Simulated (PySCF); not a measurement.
**C₅H₉BO₂: excited-state calculation**

C₅H₉BO₂, SMILES C1COB(C2CC2)O1, computed with TDA WP04/def2-SVPD, vertical, gas phase, core orbitals frozen in the response (PySCF 2.14.0).

The geometry comes from this level: GFN2-xTB. It belongs to a series of runs on one base structure; here: WP04/def2-SVPD; 25 states, TDA.

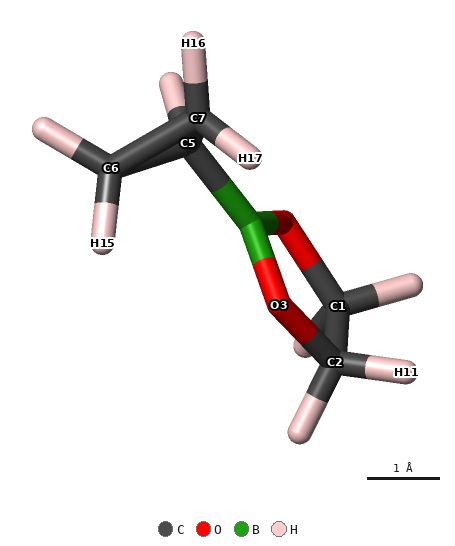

Fig. 1: The input geometry (stick view, seen at a tilt; atoms are numbered from 1 in the order of the input). Bond lengths as drawn: B–C 1.56 Å, B–O 1.37 Å, C–C 1.49 to 1.55 Å, C–H 1.08 to 1.09 Å and C–O 1.41 Å.

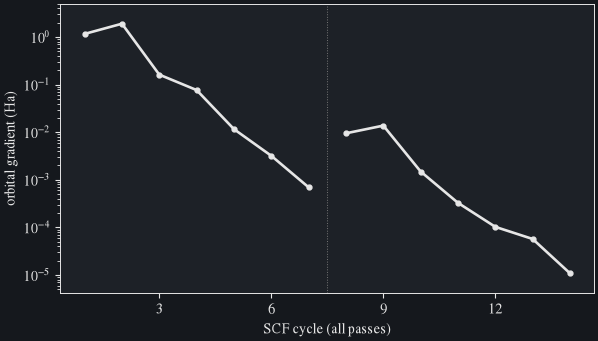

Fig. 2: Convergence of the self-consistent field: orbital gradient against the SCF cycle. The dotted line marks the change from a coarse to the final integration grid. The first 7 cycles use a coarse grid, the final grid takes over at cycle 8, and the field converges after 14 cycles in all.

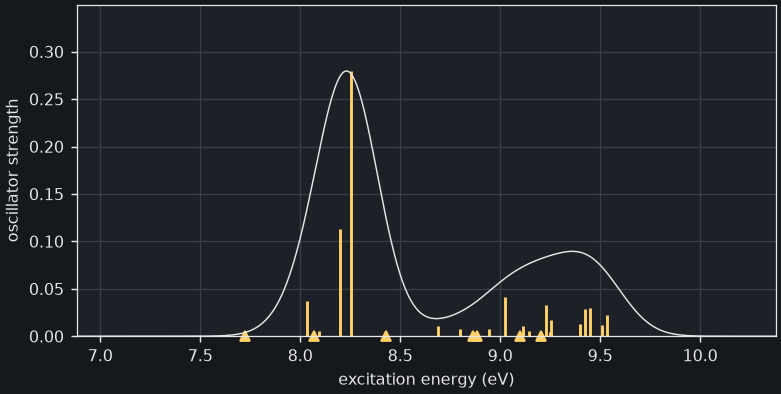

Fig. 3: Computed excitations as sticks (degenerate states added up, dark ones marked on the axis), with a Gaussian envelope of 0.35 eV full width at half maximum, scaled to the tallest. Of the 25 states the lowest lies at 7.73 eV (f = 0.000); the strongest line is at 8.26 eV, or 150 nm (f = 0.280).

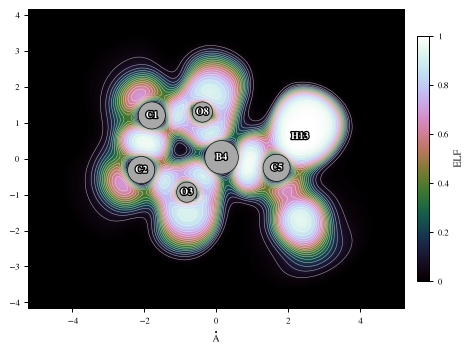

Fig. 4: Electron localisation function on the plane of atoms C5, B4 and O8. Grey discs, where drawn, cover atomic cores. Atoms in the plane: C, O, B and H. C–O (1.41 Å): the ELF peaks at about 0.90 between the atoms (a polar covalent bond). C–B (1.56 Å): the ELF peaks at about 1 between the atoms, which marks a covalent bond. C–H (1.08 Å): the ELF climbs to about 1 towards the hydrogen, as it does in any bond to H (a covalent bond by its length). C–C (1.55 Å): the ELF peaks at about 0.95 between the atoms (a covalent bond).

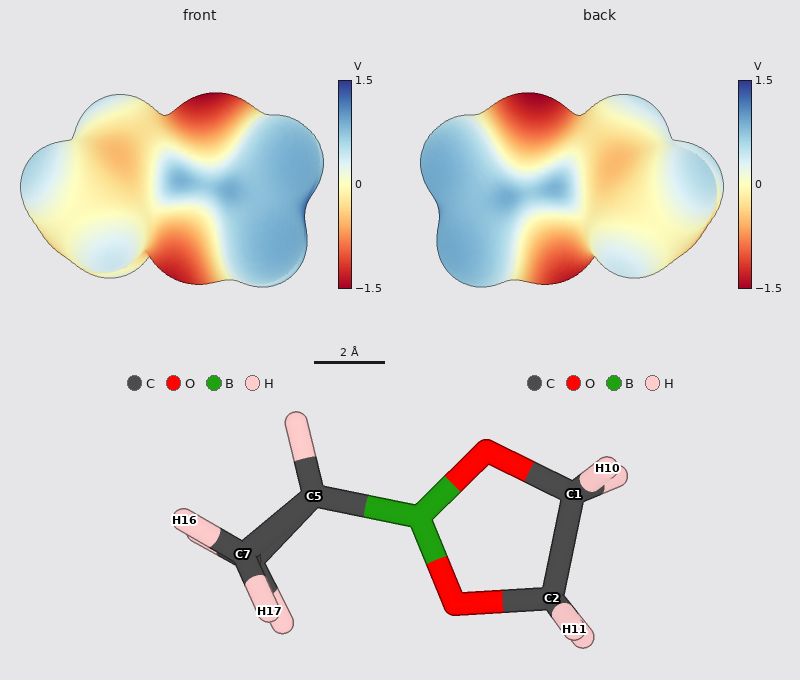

Fig. 5: The molecular electrostatic potential painted on the density surface at 0.002 e/bohr³, seen face on and from behind; red is negative and blue positive. The bare structure is drawn below in the same view. Its dipole moment is 1.51 D.

These pictures come from the run below.

### Input
```
{"job": {"kind": "uv", "xc": "WP04", "basis": "def2-SVPD", "nstates": 25, "ntriplets": 2, "tda": true}, "charge": 0, "multiplicity": 1}
C      2.435666     0.557891     0.322462
C      2.106173    -0.770505    -0.400227
O      0.697005    -0.824720    -0.434184
B      0.191230     0.297414     0.166711
C     -1.330088     0.599078     0.314869
C     -2.296305     0.178767    -0.770014
C     -2.314110    -0.527140     0.537696
O      1.179023     1.129133     0.619499
H      2.998609     1.249412    -0.311639
H      2.982829     0.399340     1.256841
H      2.482022    -1.643768     0.141790
H      2.487603    -0.792017    -1.426004
H     -1.573811     1.529646     0.813162
H     -3.106531     0.850840    -1.009494
H     -1.889377    -0.343026    -1.621647
H     -3.137499    -0.348025     1.212428
H     -1.919439    -1.530291     0.577840
```

The first line tells a small driver script what to run in PySCF; the rest is the geometry in Å.

Command:
```bash
OMP_NUM_THREADS=1 python <driver script> task.json out
```

### Output
```
coarse grid: 14272 points
cycle   1  E = -379.2975529411  dE =  1.142e+00  |g| = 1.164e+00  |ddm| = 9.627e+00
cycle   2  E = -378.8412050265  dE =  4.563e-01  |g| = 1.907e+00  |ddm| = 3.656e+00
cycle   3  E = -379.5601537410  dE = -7.189e-01  |g| = 1.622e-01  |ddm| = 2.271e+00
cycle   4  E = -379.5646850448  dE = -4.531e-03  |g| = 7.689e-02  |ddm| = 3.478e-01
cycle   5  E = -379.5661466393  dE = -1.462e-03  |g| = 1.161e-02  |ddm| = 1.464e-01
cycle   6  E = -379.5661762558  dE = -2.962e-05  |g| = 3.194e-03  |ddm| = 3.552e-02
cycle   7  E = -379.5661786887  dE = -2.433e-06  |g| = 6.957e-04  |ddm| = 5.439e-03
final grid: 138016 points
cycle   8  E = -379.6636509024  dE = -9.992e-05  |g| = 9.493e-03  |ddm| = 3.091e-01
cycle   9  E = -379.6636300003  dE =  2.090e-05  |g| = 1.377e-02  |ddm| = 3.844e-02
cycle  10  E = -379.6636726033  dE = -4.260e-05  |g| = 1.494e-03  |ddm| = 1.880e-02
cycle  11  E = -379.6636730425  dE = -4.392e-07  |g| = 3.276e-04  |ddm| = 2.241e-03
cycle  12  E = -379.6636730619  dE = -1.943e-08  |g| = 1.026e-04  |ddm| = 9.426e-04
cycle  13  E = -379.6636730637  dE = -1.759e-09  |g| = 5.707e-05  |ddm| = 2.577e-04
cycle  14  E = -379.6636730643  dE = -6.045e-10  |g| = 1.083e-05  |ddm| = 7.478e-05
converged SCF energy = -379.6636730643

Static polarisability (au): isotropic 70.402, principal 60.281 64.317 86.608

Singlet excitations
state   eV       nm        f      main configurations
  1   7.7261    160.5   0.00005   H->L+1 0.98
  2   8.0333    154.3   0.03689   H->L 0.94
  3   8.0693    153.6   0.00066   H-1->L+1 0.96
  4   8.0958    153.1   0.00602   H-2->L 0.95
  5   8.2007    151.2   0.11335   H-2->L+1 0.77, H-1->L 0.19
  6   8.2562    150.2   0.27961   H-1->L 0.72, H-2->L+1 0.21
  7   8.4293    147.1   0.00000   H->L+2 0.91, H->L+3 0.08
  8   8.6869    142.7   0.01125   H-1->L+2 0.68, H-1->L+3 0.30
  9   8.8016    140.9   0.00765   H-2->L+2 0.64, H-2->L+3 0.32
 10   8.8635    139.9   0.00023   H->L+3 0.90, H->L+2 0.08
 11   8.8859    139.5   0.00021   H-1->L+3 0.66, H-1->L+2 0.29
 12   8.9463    138.6   0.00794   H->L+4 0.95
 13   9.0256    137.4   0.04131   H-2->L+3 0.59, H-2->L+2 0.34
 14   9.0984    136.3   0.00191   H-4->L 0.74, H-3->L 0.19
 15   9.1135    136.0   0.01052   H-1->L+4 0.81, H-1->L+6 0.09
 16   9.1425    135.6   0.00548   H-5->L 0.43, H-3->L 0.43
 17   9.2017    134.7   0.00259   H->L+5 0.88
 18   9.2303    134.3   0.03344   H-2->L+4 0.73, H-2->L+6 0.10
 19   9.2491    134.1   0.00412   H-5->L 0.45, H-3->L 0.30, H-4->L 0.14
 20   9.2544    134.0   0.01736   H-3->L+1 0.82
 21   9.3980    131.9   0.01255   H->L+6 0.97
 22   9.4265    131.5   0.02824   H-4->L+1 0.40, H-5->L+1 0.30, H-1->L+5 0.20
 23   9.4470    131.2   0.02940   H-1->L+5 0.53, H-4->L+1 0.19, H-1->L+7 0.13
 24   9.5091    130.4   0.01181   H->L+7 0.93
 25   9.5349    130.0   0.02220   H-5->L+1 0.59, H-4->L+1 0.35

Triplet excitations (Tamm-Dancoff, eV): 7.1991 7.3377
```

### Key numbers

```csv
quantity,value
outcome,converged
total energy,−379.663673 hartree
HOMO,−9.14 eV
LUMO,−0.80 eV
dipole moment,1.51 D
mean polarisability,70.40 a.u.
lowest singlet excitation,7.73 eV
hardware,"1 CPU thread, shared host"
wall time,51 s
peak memory,0.99 GiB
```

### Remarks

Settings chosen away from the usual ones: WP04/def2-SVPD; 25 states, TDA.

Hardware: one thread of Arm Neoverse V1. The machine was shared with other jobs.
